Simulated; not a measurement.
# Atomic motion in the optical modes of PtSe₂

A single layer of PtSe₂ with a hexagonal cell, 2.6 Å from its lowest to its highest nuclei; a = 3.707 Å in the plane. The arrows show how the atoms move in two of the vibrations at the zone centre; half a period later all arrows turn round. Modes computed with PBE+D3(BJ) by linear response (a plane-wave cutoff of 420 eV and 9 × 9 × 1 k-points).

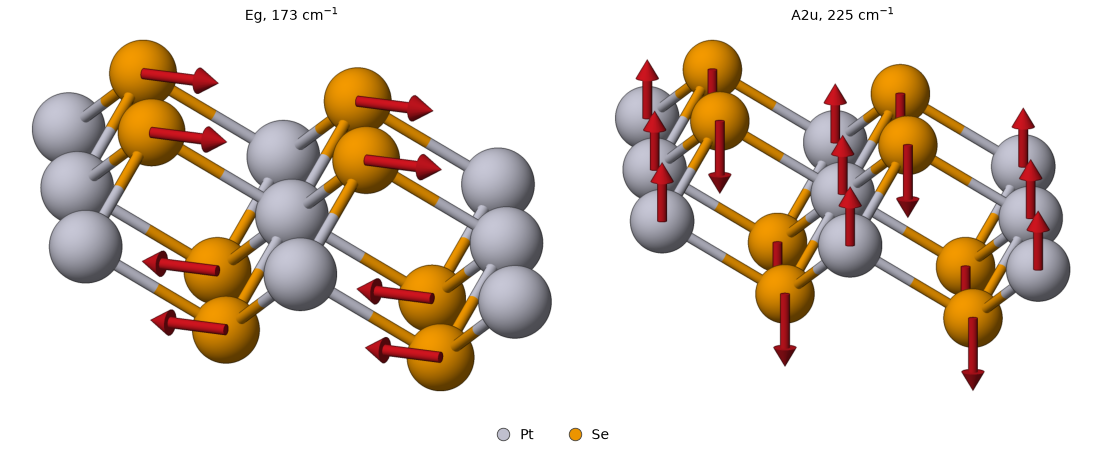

- The Eg mode at 173 cm⁻¹ is twofold, so the motion can also point elsewhere; in it the Pt atom stays at rest and the Se atoms move.
- The A2u mode at 225 cm⁻¹: Se has 55 % of the kinetic energy.

Run time: 32 s on 8 threads of Arm Neoverse V1, shared host (DFPT phonons, PBE+D3(BJ), PtSe2, 3 atoms, k-mesh 9×9×1, cutoff 420 eV).
